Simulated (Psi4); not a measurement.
**Run report: C2S2, interaction calculation (part 1 of 2)**

The run: interaction calculation of C2S2, SMILES [C-]#[S+].[C-]#[S+]. Method and program: SAPT0/aug-cc-pVDZ, RHF (Psi4 1.11).

The geometry comes from this level: GFN2-xTB.

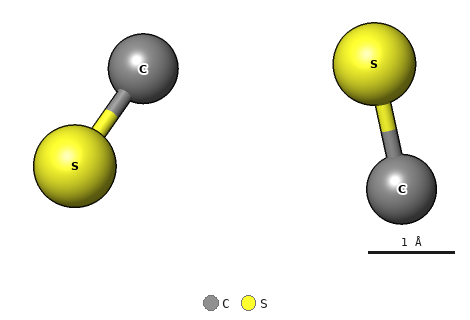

The structure as given in the input (ball-and-stick view, seen on its broad side).

The input (job.inp)
```
memory 1600 mb

molecule mol {
  0 1
  C     -1.296670    -0.162250     0.484130
  S     -0.879770    -0.365450     1.934460
  --
  0 1
  C      1.710640    -0.120430    -0.998010
  S      0.465790     0.648120    -1.420590
  units angstrom
  symmetry c1
  no_reorient
  no_com
}

set globals {
  basis aug-cc-pVDZ
  scf_type df
  freeze_core true
  print 2
}

energy_value = energy('sapt0')
```

Machine: 1 thread of AMD EPYC (Zen 3), 24 GiB of memory available, shared host.

Launch command:
```bash
psi4 job.inp job.out -n 1
```

Log
```
Psi4 1.11 release

   => Loading Basis Set <=

    Name: AUG-CC-PVDZ
    Role: ORBITAL
    Keyword: BASIS

   => Loading Basis Set <=

    Name: AUG-CC-PVDZ
    Role: ORBITAL
    Keyword: BASIS

  //>>>>>>>>>>>>>>>>>>>>>>>>>>>>>>>>>>>//
  //              Dimer HF             //
  //<<<<<<<<<<<<<<<<<<<<<<<<<<<<<<<<<<<//

   => Loading Basis Set <=

    Name: AUG-CC-PVDZ
    Role: ORBITAL
    Keyword: BASIS

         ---------------------------------------------------------
                                   SCF
                              RHF Reference
                        1 Threads,   1525 MiB Core
         ---------------------------------------------------------

  ==> Geometry <==

    Molecular point group: c1
    Full point group: C1

    Geometry (in Angstrom), charge = 0, multiplicity = 1:

       Center              X                  Y                   Z               Mass
    ------------   -----------------  -----------------  -----------------  -----------------
         C           -1.296670000000    -0.162250000000     0.484130000000    12.000000000000
         S           -0.879770000000    -0.365450000000     1.934460000000    31.972071174400
         C            1.710640000000    -0.120430000000    -0.998010000000    12.000000000000
         S            0.465790000000     0.648120000000    -1.420590000000    31.972071174400

  Running in c1 symmetry.

  Rotational constants: A =      0.53186  B =      0.06124  C =      0.05596 [cm^-1]
  Rotational constants: A =  15944.66624  B =   1836.03304  C =   1677.66683 [MHz]
  Nuclear repulsion =  140.133856202295618

  Charge       = 0
  Multiplicity = 1
  Electrons    = 44
  Nalpha       = 22
  Nbeta        = 22

  ==> Algorithm <==

  SCF Algorithm Type is DF.
  DIIS enabled.
  MOM disabled.
  Fractional occupation disabled.
  Guess Type is SAD.
  Energy threshold   = 1.00e-08
  Density threshold  = 1.00e-08
  Integral threshold = 1.00e-12

  ==> Primary Basis <==

  -AO BASIS SET INFORMATION:
    Name                   = AUG-CC-PVDZ
    Blend                  = AUG-CC-PVDZ
    Total number of shells = 40
    Number of primitives   = 156
    Number of AO           = 108
    Number of SO           = 100
    Maximum AM             = 2
    Spherical Harmonics    = TRUE

  -Contraction Scheme:
    Atom   Type   All Primitives // Shells:
   ------ ------ --------------------------
       1     C     18s 5p 2d // 4s 3p 2d
       2     S     35s 16p 2d // 5s 4p 2d
       3     C     18s 5p 2d // 4s 3p 2d
       4     S     35s 16p 2d // 5s 4p 2d

   => Loading Basis Set <=

    Name: (AUG-CC-PVDZ AUX)
    Role: JKFIT
    Keyword: DF_BASIS_SCF

  ==> Integral Setup <==

  DFHelper Memory: AOs need 0.035 GiB; user supplied 1.118 GiB.
  SCF_SUBTYPE=INCORE selected. In-core MEM_DF algorithm will be used.
  Using in-core AOs.

  ==> MemDFJK: Density-Fitted J/K Matrices <==

    J tasked:                   Yes
    K tasked:                   Yes
    wK tasked:                   No
    Memory [MiB]:              1144
    Algorithm:                 Core
    Schwarz Cutoff:           1E-12
    Mask sparsity (%):       0.0000
    Fitting Condition:        1E-10

   => Auxiliary Basis Set <=

  -AO BASIS SET INFORMATION:
    Name                   = (AUG-CC-PVDZ AUX)
    Blend                  = AUG-CC-PVDZ-JKFIT
    Total number of shells = 136
    Number of primitives   = 136
    Number of AO           = 502
    Number of SO           = 428
    Maximum AM             = 3
    Spherical Harmonics    = TRUE

  -Contraction Scheme:
    Atom   Type   All Primitives // Shells:
   ------ ------ --------------------------
       1     C     11s 8p 6d 3f // 11s 8p 6d 3f
       2     S     14s 12p 10d 4f // 14s 12p 10d 4f
       3     C     11s 8p 6d 3f // 11s 8p 6d 3f
       4     S     14s 12p 10d 4f // 14s 12p 10d 4f

  Minimum eigenvalue in the overlap matrix is 3.7005617530E-04.
  Reciprocal condition number of the overlap matrix is 6.1371432680E-05.
    Using symmetric orthogonalization.

  ==> Pre-Iterations <==

  SCF Guess: Superposition of Atomic Densities via on-the-fly atomic UHF (no occupation information).

   -------------------------
    Irrep   Nso     Nmo
   -------------------------
     A        100     100
   -------------------------
    Total     100     100
   -------------------------

  ==> Iterations <==

                           Total Energy        Delta E     RMS |[F,P]|

   @DF-RHF iter SAD:  -869.49231447447005   -8.69492e+02   0.00000e+00
   @DF-RHF iter   1:  -870.60831559430312   -1.11600e+00   2.00386e-03 ADIIS/DIIS
   @DF-RHF iter   2:  -870.63765639269775   -2.93408e-02   1.53080e-03 ADIIS/DIIS
   @DF-RHF iter   3:  -870.65071613340137   -1.30597e-02   3.04117e-04 ADIIS/DIIS
   @DF-RHF iter   4:  -870.65249980351928   -1.78367e-03   1.22833e-04 ADIIS/DIIS
   @DF-RHF iter   5:  -870.65272419013922   -2.24387e-04   5.88418e-05 DIIS
   @DF-RHF iter   6:  -870.65275822110254   -3.40310e-05   2.29113e-05 DIIS
   @DF-RHF iter   7:  -870.65276505186625   -6.83076e-06   4.61140e-06 DIIS
   @DF-RHF iter   8:  -870.65276546715381   -4.15288e-07   1.66188e-06 DIIS
   @DF-RHF iter   9:  -870.65276555048274   -8.33289e-08   8.20866e-07 DIIS
   @DF-RHF iter  10:  -870.65276557960556   -2.91228e-08   3.68007e-07 DIIS
   @DF-RHF iter  11:  -870.65276558614721   -6.54165e-09   1.12515e-07 DIIS
   @DF-RHF iter  12:  -870.65276558666949   -5.22277e-10   3.20867e-08 DIIS
   @DF-RHF iter  13:  -870.65276558670178   -3.22871e-11   1.35892e-08 DIIS
   @DF-RHF iter  14:  -870.65276558670917   -7.38964e-12   4.96674e-09 DIIS
  Energy and wave function converged.

  ==> Post-Iterations <==

    Orbital Energies [Eh]
    ---------------------

    Doubly Occupied:

       1A    -92.005590     2A    -91.997739     3A    -11.361334
       4A    -11.349043     5A     -9.014040     6A     -9.006106
       7A     -6.695143     8A     -6.692751     9A     -6.692595
      10A     -6.686909    11A     -6.684801    12A     -6.684497
      13A     -1.117370    14A     -1.103006    15A     -0.707257
      16A     -0.679602    17A     -0.512817    18A     -0.476837
      19A     -0.471302    20A     -0.461744    21A     -0.455222
      22A     -0.418471

    Virtual:

      23A      0.032079    24A      0.043272    25A      0.058648
      26A      0.063617    27A      0.072033    28A      0.082941
      29A      0.094455    30A      0.106734    31A      0.116465
      32A      0.130431    33A      0.134381    34A      0.145714
      35A      0.152581    36A      0.170436    37A      0.174202
      38A      0.184979    39A      0.189835    40A      0.228501
      41A      0.251628    42A      0.265088    43A      0.317348
      44A      0.323053    45A      0.340285    46A      0.363401
      47A      0.398681    48A      0.431531    49A      0.456308
      50A      0.466473    51A      0.480289    52A      0.506965
      53A      0.524777    54A      0.539571    55A      0.568919
      56A      0.590510    57A      0.599870    58A      0.603121
      59A      0.655410    60A      0.660535    61A      0.664525
      62A      0.689340    63A      0.711155    64A      0.730685
      65A      0.783935    66A      0.792035    67A      0.834244
      68A      0.863701    69A      0.881002    70A      0.919361
      71A      0.921049    72A      0.957114    73A      0.971199
      74A      1.020639    75A      1.040804    76A      1.101418
      77A      1.112897    78A      1.128292    79A      1.136093
      80A      1.147843    81A      1.158542    82A      1.181861
      83A      1.188680    84A      1.230915    85A      1.281354
      86A      1.334429    87A      1.478382    88A      1.512332
      89A      1.699232    90A      1.724853    91A      1.731869
      92A      1.753501    93A      1.876654    94A      1.880920
      95A      1.883600    96A      1.923836    97A      1.929064
      98A      1.955139    99A      2.339611   100A      2.370814

    Final Occupation by Irrep:
              A
    DOCC [    22 ]
    NA   [    22 ]
    NB   [    22 ]

  @DF-RHF Final Energy:  -870.65276558670917

   => Energetics <=

    Nuclear Repulsion Energy =            140.1338562022956182
    One-Electron Energy =               -1479.0248956469758923
    Two-Electron Energy =                 468.2382738579710804
    Total Energy =                       -870.6527655867091653

Computation Completed

Properties will be evaluated at   0.000000,   0.000000,   0.000000 [a0]

Properties computed using the SCF density matrix

 Multipole Moments:

 ------------------------------------------------------------------------------------
     Multipole            Electronic (a.u.)      Nuclear  (a.u.)        Total (a.u.)
 ------------------------------------------------------------------------------------

 L = 1.  Multiply by 2.5417464519 to convert [e a0] to [Debye]
 Dipole X            :          7.3952924           -7.8232016           -0.4279092
 Dipole Y            :         -5.1038805            5.3415755            0.2376950
 Dipole Z            :         -9.2968926            9.7106223            0.4137297
 Magnitude           :                                                    0.6409192

 ------------------------------------------------------------------------------------

	total time  =          2 seconds =       0.03 minutes

  //>>>>>>>>>>>>>>>>>>>>>>>>>>>>>>>>>>>//
  //            Monomer A HF           //
  //<<<<<<<<<<<<<<<<<<<<<<<<<<<<<<<<<<<//

  ==> Geometry <==

    Molecular point group: c1
    Full point group: C1

    Geometry (in Angstrom), charge = 0, multiplicity = 1:

       Center              X                  Y                   Z               Mass
    ------------   -----------------  -----------------  -----------------  -----------------
         C           -1.296670000000    -0.162250000000     0.484130000000    12.000000000000
         S           -0.879770000000    -0.365450000000     1.934460000000    31.972071174400
      Gh(C)           1.710640000000    -0.120430000000    -0.998010000000    12.000000000000
      Gh(S)           0.465790000000     0.648120000000    -1.420590000000    31.972071174400

  Running in c1 symmetry.

  Rotational constants: A =      0.53186  B =      0.06124  C =      0.05596 [cm^-1]
  Rotational constants: A =  15944.66624  B =   1836.03304  C =   1677.66683 [MHz]
  Nuclear repulsion =   33.362904759519900

  Charge       = 0
  Multiplicity = 1
  Electrons    = 22
  Nalpha       = 11
  Nbeta        = 11

  ==> Iterations <==

                           Total Energy        Delta E     RMS |[F,P]|

   @DF-RHF iter SAD:  -434.69207679564664   -4.34692e+02   0.00000e+00
   @DF-RHF iter   1:  -435.31397016709207   -6.21893e-01   1.43743e-03 ADIIS/DIIS
   @DF-RHF iter   2:  -435.32503924296924   -1.10691e-02   1.22492e-03 ADIIS/DIIS
   @DF-RHF iter   3:  -435.33321629473085   -8.17705e-03   1.95524e-04 ADIIS/DIIS
   @DF-RHF iter   4:  -435.33388647822511   -6.70183e-04   8.17968e-05 DIIS
   @DF-RHF iter   5:  -435.33399594823067   -1.09470e-04   2.13829e-05 DIIS
   @DF-RHF iter   6:  -435.33400448672171   -8.53849e-06   2.90404e-06 DIIS
   @DF-RHF iter   7:  -435.33400460798697   -1.21265e-07   6.24748e-07 DIIS
   @DF-RHF iter   8:  -435.33400461308798   -5.10101e-09   1.21549e-07 DIIS
   @DF-RHF iter   9:  -435.33400461334969   -2.61707e-10   1.45600e-08 DIIS
   @DF-RHF iter  10:  -435.33400461335435   -4.66116e-12   5.96775e-09 DIIS
  Energy and wave function converged.

  ==> Post-Iterations <==

    Final Occupation by Irrep:
              A
    DOCC [    11 ]
    NA   [    11 ]
    NB   [    11 ]

  @DF-RHF Final Energy:  -435.33400461335435

   => Energetics <=

    Nuclear Repulsion Energy =             33.3629047595198998
    One-Electron Energy =                -666.0572354832862629
    Two-Electron Energy =                 197.3603261104120179
    Total Energy =                       -435.3340046133543524

Computation Completed

Properties will be evaluated at   0.000000,   0.000000,   0.000000 [a0]

Properties computed using the SCF density matrix

 Multipole Moments:

 ------------------------------------------------------------------------------------
     Multipole            Electronic (a.u.)      Nuclear  (a.u.)        Total (a.u.)
```

Cost: the Psi4 run behind this (4 atoms in its input) took 7.5 s of wall time on one thread of AMD EPYC 7B13 (Zen 3). The machine was shared with other jobs, which can slow a run.
